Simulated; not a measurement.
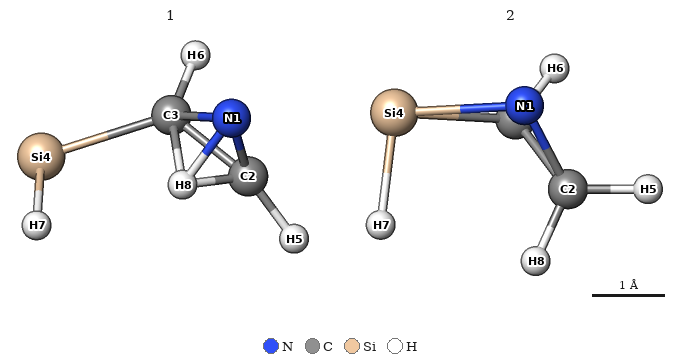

Two geometries of C2H4NSi (charge −1), drawn at one scale. One is the start of a relaxation, the other its converged end. Style: ball-and-stick. Shown at a tilt.

Computed with RKS PBE-D4/def2-SVPD. Settings: force threshold 0.03 eV/Å; at most 250 steps.

Which of the two is the end point?

Answer. Structure 2 is the relaxed one. The energy falls by 155.4 kcal/mol in 27 accepted moves (28 points after the start). The largest force component goes from 10 to 0.007 eV/Å. The line search rejected the trial step at point 10 of the run, counted from 0. H8 moves most after the best rigid fit: 1.11 Å. Largest moves by element: H 1.11 Å, Si 1.09 Å, N 0.70 Å, C 0.35 Å. Near-neighbour distances that change, for instance: N1–Si4 3.169 → 1.914 Å, N1–H8 1.216 → 2.227 Å, C3–H8 1.390 → 2.238 Å, N1–C2 1.246 → 1.466 Å. Among the angles between lasting bonds that change: N1–C3–Si4 127.0° → 66.5°, N1–C2–H8 63.0° → 118.9°, C3–C2–H8 65.4° → 118.2°.

Cost: the run behind this (8 atoms in its input) took 56 s (wall time) on 2 threads of Arm Neoverse V2. The command was `dft run in.yaml --threads 2 --pin off --events-out ev --progress --plain --max-ram 4352MiB`. The host was shared, and the program was a development build.
